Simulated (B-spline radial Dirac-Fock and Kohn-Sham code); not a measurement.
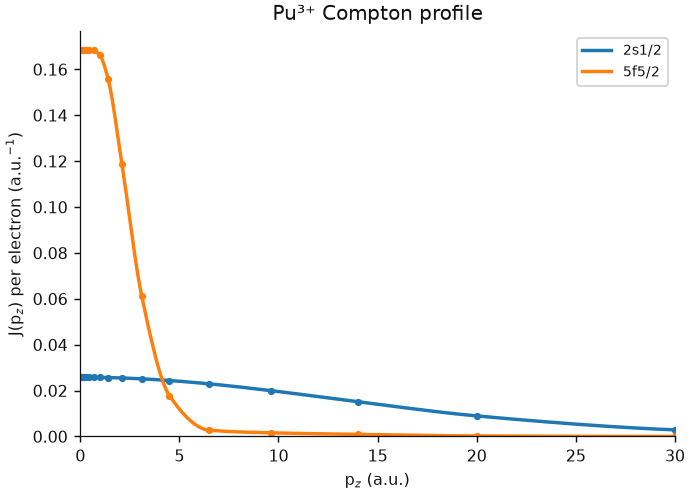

Compton profiles of the subshells 2s1/2 and 5f5/2, per electron. It refers to plutonium in charge state +3 (Pu³⁺), configuration [Rn] 5f5. Level of theory: the impulse approximation on Dirac–Fock orbitals (average of configuration); calculated with a radial B-spline solver. Open shells are averaged over j.

**Which of them has the largest mean momentum?**

2s1/2, ⟨p⟩ = 41.2 a.u.
